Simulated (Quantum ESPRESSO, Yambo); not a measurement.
## BaBr2 (1T monolayer): changed settings of a GW run in Yambo

A base run on BaBr2 (1T monolayer), then changed inputs.

Program: Yambo 5.3.0. Level of theory: PBE and many-body steps on it, plane waves. Results are calculated unless marked as measured.

## 1. Starting point

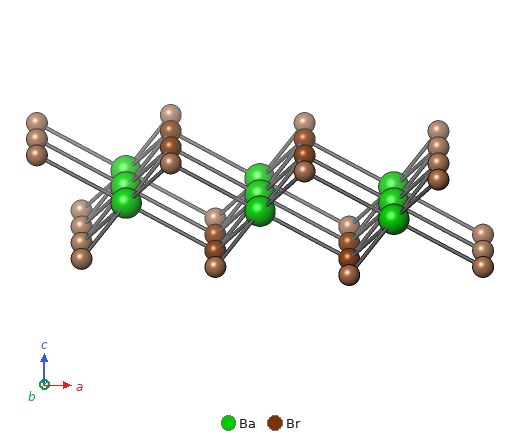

The starting structure, seen nearly edge on (barium green, bromine brown). 2×2×1 cells are drawn. Some periodic images of atoms are drawn too.

The cell holds 3 atoms: 1 Ba and 2 Br. Cell: a = 4.968 Å, b = 4.968 Å, c = 17.000 Å, α = 90.0°, β = 90.0°, γ = 120.0°. Vacuum lies along c.

Structure file:

```
Ba Br
1.0
     4.96753    0.00000    0.00000
    -2.48377    4.30201    0.00000
     0.00000    0.00000   17.00000
Ba Br
1 2
Cartesian
  0.0000 0.0000 8.5000
  0.0000 2.8680 10.0424
  2.4838 1.4340 6.9576
```

The structure was relaxed with PBE. The runs that relaxed it are not among those shown. Spin-orbit coupling is left out unless a step names it.

## 2. Base

This step: Yambo 5.3.0; G0W0 on PBE, plane waves, norm-conserving pseudopotentials.

G0W0 replaces the xc potential by the self-energy, built once from these orbitals. Only a window of levels is corrected, while the sums run over the empty bands that the input names.

File gw2.in:

```
HF_and_locXC
gw0
dyson
ppa
em1d
rim_cut
rim_w
RandQpts= 3000000
RandGvec= 100 RL
CUTGeo= "slab z"
RandGvecW= 9 RL
EXXRLvcs= 76 Ry
VXCRLvcs= 304 Ry
Chimod= "HARTREE"
% BndsRnXp
 1 | 157 |
%
NGsBlkXp= 5.5 Ry
% LongDrXp
 1 | 1 | 0 |
%
% GbndRnge
 1 | 157 |
%
DysSolver= "n"
ExtendOut
PPAPntXp= 27.21138 eV
% QPkrange
 5 | 5 | 21 | 24 |
 1 | 1 | 21 | 24 |
%
```

Launch:

```
OMP_NUM_THREADS=1 mpirun -n 4 yambo -F gw2.in -J gw2 -C gw2 > gw2.log
```

Log:

```text
 Yambo, version 5.3.0

 [02] CORE Variables Setup
 =========================

  [... cell, symmetries and grids as in the set-up ...]

  [02.05] Energies & Occupations
  ==============================

  [X] === General ===
  [X] Electronic Temperature                        :  0.000000  0.000000 [eV K]
  [X] Bosonic    Temperature                        :  0.000000  0.000000 [eV K]
  [X] Finite Temperature mode                       : no
  [X] El. density                                   :  0.12111E+24 [cm-3]
  [X] Fermi Level                                   : -3.757002 [eV]

  [X] === Gaps and Widths ===
  [X] Conduction Band Min                           :  4.990236 [eV]
  [X] Valence Band Max                              :  0.000000 [eV]
  [X] Filled Bands                                  :  22
  [X] Empty Bands                                   :   23  313
  [X] Direct Gap                                    :  5.067156 [eV]
  [X] Direct Gap localized at k                     :  1
  [X] Indirect Gap                                  :  4.990236 [eV]
  [X] Indirect Gap between kpts                     :   5   1
  [X] Last valence band width                       :  0.244754 [eV]
  [X] 1st conduction band width                     :  0.700031 [eV]

 [03] Transferred momenta grid and indexing
 ==========================================

 IBZ Q-points                                      :   7
 BZ  Q-points                                      :   36

 K/Q-points units:
 rlu = crystal or reduced units; cc = cartesian coordinates; iku = interal k-units

 Q [1]          [rlu]:  0.000000  0.000000  0.000000
 Q [2]          [rlu]: -0.14396E-16  0.16667       0.0000
 Q [3]          [rlu]: -0.28793E-16  0.33333       0.0000
 Q [4]          [rlu]:  0.43189E-16 -0.50000       0.0000
 Q [5]          [rlu]:  0.166667  0.166667  0.000000
 Q [6]          [rlu]:  0.166667  0.333333  0.000000
 Q [7]          [rlu]:  0.333333  0.333333  0.000000

 [04] Coloumb potential Random Integration (RIM)
 ===============================================

 Performing RIM of v_slab

  [04.01] RIM initialization
  ==========================

  * Diagonal components only detected *

  8 x (sBL volume)        :  0.022484 [a.u.]
  sBZ random points       :  3000000
  Points outside the sBZ  :  24000829
  RL volume               :  0.101177 [a.u.]
  Integrated volume       :  0.101174 [a.u.]

  [04.02] RIM integrals
  =====================

  Gamma point sphere radius             :  0.030246 [a.u.]
  Points outside the sphere             :  2398884
  [Int_sBZ(q=0) 1/q^2]*(Vol_sBZ)^(-1/3) =:  7.393225
                                 should be <:  7.795600

  Summary of Coulomb integrals for non-metallic bands |Q|[au] RIM/Bare

  Q [1] 0.100000E-4 0.948384 * Q [2] 0.128813 0.957322
  Q [5] 0.223110 1.011517 * Q [3] 0.257625 1.015262
  Q [6] 0.340806 1.015089 * Q [4] 0.386438 1.013054
  Q [7] 0.446220 1.010826
  Non-periodic chartesian directions : none
  Optical renormalization            :  32.12534 [au]
  Polarizability dimension           : length

 [05] Coloumb potential CutOffslab
 =================================

 Cut directionsZ
 Slab Cutoff:Z
 Symmetry test passed : yes

 [WARNING] [Xp] User bands 1-157 break level degeneracy

 [06] Dipoles
 ============

  [06.01] Setup: observables and procedures
  =========================================

  [WARNING] [x,Vnl] slows the Dipoles computation. To neglect it rename the ns.kb_pp file

 [07] Dynamic Dielectric Matrix (PPA)
 ====================================

 [WR./gw2//ndb.pp]---------------------------------------------------------------
  Brillouin Zone Q/K grids (IBZ/BZ)                :    7   36    7   36
  RL vectors                                       :   31647 [WF]
  Coulomb cutoff potential                         : slab z
  Electronic Temperature                           :  0.000000 [K]
  Bosonic    Temperature                           :  0.000000 [K]
[...]
BZ energy Double Grid                            : no
  BZ energy DbGd points                            : 0
  BZ Q point size factor                           : -1.000000
  X Optical Averaged directions                    : none

 [08] Local Exchange-Correlation + Non-Local Fock
 ================================================

 [VXC] Plane waves :  219137
 [EXS] Plane waves :  27371

 QP @ state[ 1 ] K range:  1  1
 QP @ state[ 1 ] b range:  21  24
 QP @ state[ 2 ] K range:   5   5
 QP @ state[ 2 ] b range:  21  24

 [xc] Functional : Perdew, Burke & Ernzerhof(X)+Perdew, Burke & Ernzerhof(C)
 [xc] LIBXC used to calculate xc functional
  PP Number of Atomic Species                      :  2
  NLCC RL compoments                               :  219137
  PP Number of Atomic Species                      :  2
  NLCC RL compoments                               :  219137

 [xc] E_xc :  -28.73559 [Ha]
      E_xc :  -57.47119 [Ry]

  Local XC kind (lXC) : Perdew, Burke & Ernzerhof(X)+Perdew, Burke & Ernzerhof(C)
  Non-Local XC kind (nlXC) : Hartree-Fock

  Corrections @ K [1] :  [eV]
 <21|nlXC|21> = -19.42545 -0.87138E-17 <21|lXC|21> = -14.26860  0.000000
 <22|nlXC|22> = -18.93269 -0.41667E-17 <22|lXC|22> = -13.72643  0.18882E-15
 <23|nlXC|23> = -2.960702  0.65001E-18 <23|lXC|23> = -6.145309  0.29503E-17
 <24|nlXC|24> = -4.406652  0.14037E-18 <24|lXC|24> = -8.965444  0.18882E-15

  Corrections @ K [5] :  [eV]
 <21|nlXC|21> = -19.02613 -0.43519E-17 <21|lXC|21> = -13.91117  0.18882E-15
 <22|nlXC|22> = -19.36736 -0.20604E-17 <22|lXC|22> = -14.15366 -0.70806E-16
 <23|nlXC|23> = -4.747105  0.24038E-18 <23|lXC|23> = -8.902189  0.11801E-16
 <24|nlXC|24> = -3.921116  0.45986E-18 <24|lXC|24> = -8.079324 -0.23602E-16

 [09] Dyson equation: Newton solver
 ==================================

  [09.01] RIM-W interpolation
  ===========================

  [WARNING] RIM-W works only for 2D semiconductors with slab cutoff
  Found compatible q grid: 2D
  q_min[ 1 ]:  0.16667      0.54366E-11   0.0000     [rlu]
   0.166667  0.083333  0.000000 [iku]
  q_min[ 2 ]:  0.44736E-11  0.16667       0.0000     [rlu]
   0.44736E-11  0.16667       0.0000     [iku]
  G-vectors :  13
  G-vectors loaded:  139
  Number of interpolated frequencies:  2

  Evaluating coefficients q = 0
  Evaluating coefficients q = 0

  [09.02] RIM-W integrals
  =======================

  8 x (sBL volume)        :  0.022484 [a.u.]
  sBZ random points       :  3000000
  Points outside the sBZ  :  24000829
  RL volume               :  0.101177 [a.u.]
  Integrated volume       :  0.101174 [a.u.]

  [09.03] RIM integrals
  =====================

  Comparison between head Wc = W - v averages: < Wc > [au] RIM-W/RIM

   < -Wc [Q = 1] > 0.881212E-2 0.542358E-5 * < -Wc [Q = 2] > 0.002502 0.002432
   < -Wc [Q = 3] > 0.571289E-3 0.564408E-3 * < -Wc [Q = 4] > 0.213766E-3 0.212178E-3
   < -Wc [Q = 5] > 0.794917E-3 0.784110E-3 * < -Wc [Q = 6] > 0.291784E-3 0.289389E-3
   < -Wc [Q = 7] > 0.147784E-3 0.147007E-3

  Comparison between head Wc = W - v averages: < Wc > [au] RIM-W/RIM

   < -Wc [G = 1,G`=0] > 0.881212E-2 0.542358E-5 * < -Wc [G = 2,G`=0] >-0.794821E-3  0.00000
   < -Wc [G = 3,G`=0] >-0.794892E-3  0.00000 * < -Wc [G = 4,G`=0] > 0.178730E-4  0.00000
   < -Wc [G = 5,G`=0] > 0.178820E-4  0.00000 * < -Wc [G = 6,G`=0] > 0.351209E-4  0.00000
   < -Wc [G = 7,G`=0] > 0.351051E-4  0.00000 * < -Wc [G = 8,G`=0] > 0.149247E-5  0.00000
   < -Wc [G = 9,G`=0] >-0.862508E-6  0.00000 * < -Wc [G = 10,G`=0] > 0.145999E-5  0.00000
   < -Wc [G = 11,G`=0] > 0.145752E-5  0.00000 * < -Wc [G = 12,G`=0] >-0.918499E-6  0.00000
   < -Wc [G = 13,G`=0] > 0.143527E-5  0.00000

 [10] G0W0 (W PPA)
 =================

 [  GW  ] Bands range     :    1  157
 [GW/PPA] G damping       :  0.100000 [eV]

 QP @ state[ 1 ] K range:  1  1
 QP @ state[ 1 ] b range:  21  24
 QP @ state[ 2 ] K range:   5   5
 QP @ state[ 2 ] b range:  21  24

  Sc/G bands                                       :    1  157
  Sc/G damping                                     :  0.100000 ev
  Sc bands terminator                              : no
  Sx RL components                                 :  27371

  QP @ state[ 1 ] K range                          :  1  1
  QP @ state[ 1 ] b range                          :  21  24
  QP @ state[ 2 ] K range                          :   5   5
  QP @ state[ 2 ] b range                          :  21  24
  GF energies kind                                 : Perdew, Burke & Ernzerhof(X)+Perdew, Burke & Ernzerhof(C)
  GF WF`s kind                                     : Perdew, Burke & Ernzerhof(X)+Perdew, Burke & Ernzerhof(C)
  Xs energies kind                                 : Perdew, Burke & Ernzerhof(X)+Perdew, Burke & Ernzerhof(C)
  Xs WF`s kind                                     : Perdew, Burke & Ernzerhof(X)+Perdew, Burke & Ernzerhof(C)

 [14] Game Over & Game summary
```

The job ended after 10 min (4 MPI ranks of Arm Neoverse V2, shared host; peak memory 4.8 GiB).

Numbers from this step:

| Item | Value |
| --- | --- |
| G0W0 gap on the points computed | 8.614 eV |
| starting gap on the mesh | 4.990 eV |
| k of the valence top | 0.1667, 0.1667, 0 |
| k of the conduction bottom | 0, 0, 0 |
| least direct G0W0 gap on the computed points | 8.705 eV |
| Z at the valence top | 0.8338 |
| Z at the conduction bottom | 0.8884 |

The gap on the mesh goes from 4.99 eV to 8.61 eV, a correction of +3.62 eV.

## 3. Scissors in G

gw6.in, as its differences from gw2.in of step 2:

```diff
@@ -31 +31,4 @@
 %
+% GfnQP_E
+ 0.5 | 1.0 | 1.0 |
+%
```

Launch:

```
OMP_NUM_THREADS=1 mpirun -n 4 yambo -F gw6.in -J gw6,gw2_W -C gw6 > gw6.log
```

Log:

```text
 Yambo, version 5.3.0

 [02] CORE Variables Setup
 =========================

  [... cell, symmetries and grids as in the set-up ...]

  [02.05] Energies & Occupations
  ==============================

  [X] === General ===
  [X] Electronic Temperature                        :  0.000000  0.000000 [eV K]
  [X] Bosonic    Temperature                        :  0.000000  0.000000 [eV K]
  [X] Finite Temperature mode                       : no
  [X] El. density                                   :  0.12111E+24 [cm-3]
  [X] Fermi Level                                   : -3.757002 [eV]

  [X] === Gaps and Widths ===
  [X] Conduction Band Min                           :  4.990236 [eV]
  [X] Valence Band Max                              :  0.000000 [eV]
  [X] Filled Bands                                  :  22
  [X] Empty Bands                                   :   23  313
  [X] Direct Gap                                    :  5.067156 [eV]
  [X] Direct Gap localized at k                     :  1
  [X] Indirect Gap                                  :  4.990236 [eV]
  [X] Indirect Gap between kpts                     :   5   1
  [X] Last valence band width                       :  0.244754 [eV]
  [X] 1st conduction band width                     :  0.700031 [eV]

 [03] Transferred momenta grid and indexing
 ==========================================

 IBZ Q-points                                      :   7
 BZ  Q-points                                      :   36

 K/Q-points units:
 rlu = crystal or reduced units; cc = cartesian coordinates; iku = interal k-units

 Q [1]          [rlu]:  0.000000  0.000000  0.000000
 Q [2]          [rlu]: -0.14396E-16  0.16667       0.0000
 Q [3]          [rlu]: -0.28793E-16  0.33333       0.0000
[...]
[G+QP] Indirect Gap between kpts                  :   5   1
  [G+QP] Last valence band width                    :  0.244754 [eV]
  [G+QP] 1st conduction band width                  :  0.700031 [eV]

  [coarse-grid] Minimum Bare Gap        [ev]:  4.990236
  [coarse-grid] Minimum Gap Correction  [ev]:  0.500000

  Eqp @ K [1]
  -58.29728 -58.29728 -58.29728 -58.29728 -58.27692 -58.27692 -58.27691 -58.27691
  -58.26932 -58.26932 -25.61410 -12.49611 -12.36270 -10.73642 -10.73642 -10.50044
  -0.989770 -0.943916 -0.943916 -0.131003 -0.131003 -0.076920  5.490236  6.092166
[...]
Eqp @ K [2]
[...]
Eqp @ K [3]
[...]
Eqp @ K [4]
[...]
Eqp @ K [5]
[...]
Eqp @ K [6]
[...]
Eqp @ K [7]
[...]
9.87770  10.04299  10.55179  10.55179  11.20065  11.23279  11.23279  11.39646
   11.99007  11.99007  12.38387  13.18847  13.21644  13.21644  13.82851  13.82851

 [07] Dipoles
 ============

  [07.01] Setup: observables and procedures
  =========================================

 [08] Dynamic Dielectric Matrix (PPA)
 ====================================

  Sc/G bands                                       :    1  157
  Sc/G damping                                     :  0.100000 ev
  Sc bands terminator                              : no
  Sx RL components                                 :  27371

  QP @ state[ 1 ] K range                          :  1  1
  QP @ state[ 1 ] b range                          :  21  24
  QP @ state[ 2 ] K range                          :   5   5
  QP @ state[ 2 ] b range                          :  21  24
  GF energies kind                                 : Perdew, Burke & Ernzerhof(X)+Perdew, Burke & Ernzerhof(C)+ user defined corrections @E
  GF WF`s kind                                     : Perdew, Burke & Ernzerhof(X)+Perdew, Burke & Ernzerhof(C)
  Xs energies kind                                 : Perdew, Burke & Ernzerhof(X)+Perdew, Burke & Ernzerhof(C)
  Xs WF`s kind                                     : Perdew, Burke & Ernzerhof(X)+Perdew, Burke & Ernzerhof(C)

 [15] Game Over & Game summary
```

Wall time 2.9 min (4 MPI ranks); peak memory 5 GiB; 12 min of CPU time.

Numbers from this step:

| Item | Value |
| --- | --- |
| G0W0 gap on the points computed | 8.657 eV |
| starting gap on the mesh | 4.990 eV |
| k of the valence top | 0.1667, 0.1667, 0 |
| k of the conduction bottom | 0, 0, 0 |
| least direct G0W0 gap on the computed points | 8.748 eV |
| Z at the valence top | 0.8344 |
| Z at the conduction bottom | 0.8932 |

The program's own table gives 8.711 eV, which is too large where the input levels are shifted: this version takes Σc at the unshifted level E₀, yet steps from the shifted one. The value above is the Newton step from E₀, E₀ + Z(Σc + Σx − Vxc), rebuilt from the printed columns.

## 4. The runs together

Times are wall times on 4 MPI ranks of Arm Neoverse V2, shared host, good to a factor of about two.

```csv
run,mesh,bands,screening cutoff (eV),DFT gap (eV),gap on the mesh (eV),direct (eV),time
base,6×6×1,157,74.8,4.990,8.614,8.705,10 min
scissors in G,6×6×1,157,74.8,4.990,8.657,8.748,2.9 min
```

## 5. Results

* base: 8.614 eV
* scissors in G: 8.657 eV
* known limits: not at the basis limit; no spin-orbit coupling

In words: Scissors in G: +0.044 eV against base (keys changed: GfnQP_E). Bands and cutoff are finite, so the gap is not at the basis limit. The miss can reach some tenths of an eV and take either sign; the mesh is an error of its own. In the G0W0 runs levels were corrected at 2 k points alone, so a gap called «on the mesh» is the least over those, and an edge elsewhere would be missed. The many-body steps are scalar-relativistic: spin-orbit coupling is not in them.

[Paths, hosts, dates, memory and timing lines, banners, echoed tables and standing remarks are left out of the program output.]

[Logs are printed without paths, hosts, clocks, repeated set-up lines and the standing remarks that a program may print on its own settings, such as how far it seeks lower states.]

[Runs of the session that timed out or met a known fault of the program may be left out.]

[Hosts, paths, dates, database ids (printed as entryN), source tags and the programs' standing remarks are cut or masked in the printed files.]

[This study's Quantum ESPRESSO runs used version 7.5.]
